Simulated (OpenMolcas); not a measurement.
# Excited-state calculation, with input and output: BH$_{2}$O (part 1 of 2)

BH$_{2}$O, multiplicity 2, SMILES [BH]O, computed with CASSCF/aug-cc-pVDZ (OpenMolcas 26.06).

The geometry comes from this level: PBE0-D4/def2-TZVP.

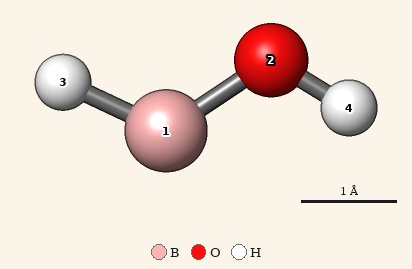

Figure 1. The input geometry (ball-and-stick view, seen on its broad side; atoms are numbered from 1 in the order of the input).

Input file:
```
&GATEWAY
  Coord = mol.xyz
  Basis = aug-cc-pVDZ
  Group = NoSym
  RICD

&SEWARD

&RASSCF
  FileOrb = $CurrDir/step2.RasOrb
  Spin = 2
  Nactel = 11 0 0
  Inactive = 2
  Ras2 = 10
  CIRoot = 3 3 1
  OrbListing = Nothing
  OrbAppear = Compact

&RASSI
  NrOfJobIphs = 1 all
```

File mol.xyz:
```
4

B     -0.006100    -0.485500     0.388300
O      0.119700     0.544500    -0.448600
H     -1.064200    -1.032400     0.540300
H      1.006100     0.913200    -0.500300
```

Machine: 1 thread of Intel Xeon @ 2.50GHz (Skylake/Cascade Lake), 96 GiB of memory available, shared host.

Launch command:
```bash
export MOLCAS_MEM=1860
pymolcas step3.input > step3.log
```

The program's output:
```
--- Start Module: gateway ---

                                              &GATEWAY

                       available to each process: 1.9 GB of memory, 1 thread

++    Symmetry information:
      ---------------------

                    Character Table for C1

                             E
                    a        1  x, y, xy, Rz, z, xz, Ry, yz, Rx, I
--

++    Basis set information:
      ----------------------

      Basis set label: B.AUG-CC-PVDZ.........

      Electronic valence basis set:
      ------------------
      Associated Effective Charge   5.000000 au
      Associated Actual Charge      5.000000 au
      Nuclear Model: Point charge

      Shell  nPrim  nBasis  Cartesian Spherical Contaminant
         s      10       4        X
         p       5       3        X
         d       2       2                 X

      Basis set label: O.AUG-CC-PVDZ.........

      Electronic valence basis set:
      ------------------
      Associated Effective Charge   8.000000 au
      Associated Actual Charge      8.000000 au
      Nuclear Model: Point charge

      Shell  nPrim  nBasis  Cartesian Spherical Contaminant
         s      10       4        X
         p       5       3        X
         d       2       2                 X

      Basis set label: H.AUG-CC-PVDZ.........

      Electronic valence basis set:
      ------------------
      Associated Effective Charge   1.000000 au
      Associated Actual Charge      1.000000 au
      Nuclear Model: Point charge

      Shell  nPrim  nBasis  Cartesian Spherical Contaminant
         s       5       3        X
         p       2       2        X
--

++    Molecular structure info:
      -------------------------

                    ************************************************
                    **** Cartesian Coordinates / bohr, angstrom ****
                    ************************************************

     Center  Label                x              y              z                     x              y              z
        1      B1              -0.011527      -0.917462       0.733781             -0.006100      -0.485500       0.388300
        2      O2               0.226200       1.028956      -0.847731              0.119700       0.544500      -0.448600
        3      H3              -2.011047      -1.950953       1.021019             -1.064200      -1.032400       0.540300
        4      H4               1.901253       1.725698      -0.945430              1.006100       0.913200      -0.500300

                    ***************************************
                    *    InterNuclear Distances / bohr    *
                    ***************************************

               1 B1            2 O2            3 H3            4 H4
    1 B1       0.000000
    2 O2       2.519174        0.000000
    3 H3       2.269072        4.168616        0.000000
    4 H4       3.669438        1.816810        5.717585        0.000000

                    *******************************************
                    *    InterNuclear Distances / angstrom    *
                    *******************************************

               1 B1            2 O2            3 H3            4 H4
    1 B1       0.000000
    2 O2       1.333089        0.000000
    3 H3       1.200741        2.205937        0.000000
    4 H4       1.941783        0.961414        3.025616        0.000000

                    **************************************
                    *    Valence Bond Angles / degree    *
                    **************************************
                          Atom centers                 Phi
                      2 O2       1 B1       3 H3       120.97
                      1 B1       2 O2       4 H4       114.65

           ***************************************************************
           *              Valence Dihedral Angles / degree               *
           ***************************************************************
                    Atom centers                       Phi1     Phi2     Theta
           3 H3       1 B1       2 O2       4 H4        120.97   114.65  -179.99
--

            Nuclear Potential Energy             25.94169642 au

--- Stop Module: gateway /rc=_RC_ALL_IS_WELL_ ---

--- Start Module: seward ---

                                              &SEWARD

                       available to each process: 1.9 GB of memory, 1 thread

               SEWARD will generate:
                  Multipole Moment integrals up to order  2
                  Kinetic Energy integrals
                  Nuclear Attraction integrals (point charge)
                  One-Electron Hamiltonian integrals
                  Velocity integrals
                  Orbital angular momentum around (  0.1165   0.2112  -0.1862 )
                  Velocity quadrupole around (  0.1165   0.2112  -0.1862 )
                  RI decomposed two-electron repulsion integrals stored Cholesky style
                   - acCD auxiliary basis
                   - CD Threshold:   1.00E-04

                   Integrals are discarded if absolute value <: 1.00E-14
                   Integral cutoff threshold is set to       <: 1.00E-16

            Nuclear Potential Energy             25.94169642 au

      Basis set specifications :
      Symmetry species         a
      Basis functions           64

--- Stop Module: seward /rc=_RC_ALL_IS_WELL_ ---

--- Start Module: rasscf ---

                                              &RASSCF

                       available to each process: 1.9 GB of memory, 1 thread

      Header of the ONEINT file:
      --------------------------

      OrdInt status: non-squared

      Cartesian coordinates in angstrom:
      -----------------------------------------------------
      No.  Label        X            Y            Z
      -----------------------------------------------------
       1   B1        -0.00610000  -0.48550000   0.38830000
       2   O2         0.11970000   0.54450000  -0.44860000
       3   H3        -1.06420000  -1.03240000   0.54030000
       4   H4         1.00610000   0.91320000  -0.50030000
      -----------------------------------------------------
      Nuclear repulsion energy =   25.94169642

++    Wave function specifications:
      -----------------------------

      Number of closed shell electrons           4
      Number of electrons in active shells      11
      Max number of holes in RAS1 space          0
      Max nr of electrons in RAS3 space          0
      Number of inactive orbitals                2
      Number of active orbitals                 10
      Number of secondary orbitals              52
      Spin quantum number                      0.5
      State symmetry                             1
--

++    Orbital specifications:
      -----------------------

      Symmetry species                           1
                                                 a
      Frozen orbitals                            0
      Inactive orbitals                          2
      Active orbitals                           10
      RAS1 orbitals                              0
      RAS2 orbitals                             10
      RAS3 orbitals                              0
      Secondary orbitals                        52
      Deleted orbitals                           0
      Number of basis functions                 64
--

++    CI expansion specifications:
      ----------------------------

      Number of CSFs                         27720
      Number of determinants                 52920
      Number of root(s) required                 3
      Root chosen for geometry opt.              3
      CI roots used                              1     2     3
      weights                                0.333 0.333 0.333
      highest root included in the CI            3
      max. size of the explicit Hamiltonian    200
--

++    Optimization specifications:
      ----------------------------

      RASSCF algorithm: LK RI/DF
      Maximum number of macro iterations       200
      Maximum number of SX iterations          100
      Threshold for RASSCF energy            1.000E-08
      Threshold for max MO rotation          1.000E-01
      Threshold for max BLB element          1.000E-04
      Level shift parameter                  5.000E-01
      Make Quasi-Newton update
--

      The MO-coefficients are taken from the file:
      step2.RasOrb
      Title: RASSCF average (pseudo-natural) orbitals

      Total molecular charge    0.00

      ************************************************************************************************************************
      *                                            Wave function control section                                             *
      ************************************************************************************************************************

                                         RASSCF iterations: Energy and convergence statistics
                                         ----------------------------------------------------

          iter iter root      energy       change     param      element    value   shift minimum  type update hh:mm:ss
 Nr of preliminary CI iterations:   6
        1   1    5    0  -100.68116228    0.00E+00  -3.45E-04    7  49 1 -1.16E-04*  0.42   0.00    SX    NO    0:00:02
        2   1    5    0  -100.68116244   -1.56E-07*  7.20E-05    4  45 1 -2.67E-05   0.42   0.00    SX    NO    0:00:00
        3   2    5    0  -100.68116930   -6.86E-06* -9.98E-05    1   9 1 -4.25E-05   0.42   0.00    SX    NO    0:00:00
        4   6    5    0  -100.68117204   -2.74E-06* -2.41E-04    4  45 1  6.84E-05   0.42   0.00    SX    NO    0:00:01
        5   3    5    0  -100.68117209   -5.51E-08*  8.42E-05    7  49 1  2.35E-05   0.42   1.55    QN   YES    0:00:01
        6   3    4    0  -100.68117211   -1.29E-08*  2.91E-05    2  59 1  9.62E-06   0.42   1.12    QN   YES    0:00:01
        7   1    4    0  -100.68117211   -1.11E-09  -1.87E-05    4  45 1 -3.92E-06   0.42   1.41    QN   YES    0:00:00
      Convergence after  7 iterations
        8   1    4    0  -100.68117211   -4.15E-10  -1.87E-05    2  59 1 -2.02E-06   0.42   1.41    QN   YES    0:00:01

      ************************************************************************************************************************
                                                      Wave function printout:
                       occupation of active orbitals, and spin coupling of open shells (u,d: Spin up or down)
      ************************************************************************************************************************

      Note: transformation to natural orbitals
      has been made, which may change the order of the CSFs.

      printout of CI-coefficients larger than  0.05 for root  1
      energy=    -100.771649
      conf/sym  1111111111     Coeff  Weight
             1  22222u0000   0.97312 0.94696
            56  22u2220000   0.09853 0.00971
           137  22220u0200   0.06175 0.00381
           647  20222u0002   0.05482 0.00301

      printout of CI-coefficients larger than  0.05 for root  2
      energy=    -100.657260
      conf/sym  1111111111     Coeff  Weight
             3  2222200u00   0.97388 0.94844
            37  222u2u0d00   0.05578 0.00311
            62  22u22u0d00   0.06911 0.00478
           493  2202220u00  -0.06448 0.00416
           649  2022200u02   0.05514 0.00304

      printout of CI-coefficients larger than  0.05 for root  3
      energy=    -100.614607
      conf/sym  1111111111     Coeff  Weight
             2  222220u000  -0.96010 0.92178
            13  2222u0ud00   0.06536 0.00427
            57  22u22du000   0.08214 0.00675
           138  222200u200  -0.08052 0.00648
           216  22u2duud00   0.06087 0.00371
           491  220222u000   0.07584 0.00575
           648  202220u002  -0.05417 0.00293
           785  22u2udud00  -0.05140 0.00264

      Natural orbitals and occupation numbers for root  1
      sym 1:   1.997871   1.977628   1.979182   1.993926   1.977036   1.000534   0.002293   0.029179   0.019935   0.022415

      Natural orbitals and occupation numbers for root  2
      sym 1:   1.996579   1.978302   1.962769   1.985938   1.989181   0.045046   0.001471   1.005743   0.013130   0.021841

      Natural orbitals and occupation numbers for root  3
      sym 1:   1.995991   1.977885   1.952816   1.987725   1.960625   0.051767   0.996668   0.042759   0.010451   0.023313
```

The OpenMolcas run behind this (4 atoms in its input) took 22 s of wall time on one thread of Intel Xeon Platinum 8259CL (Skylake/Cascade Lake). The machine was shared with other jobs.
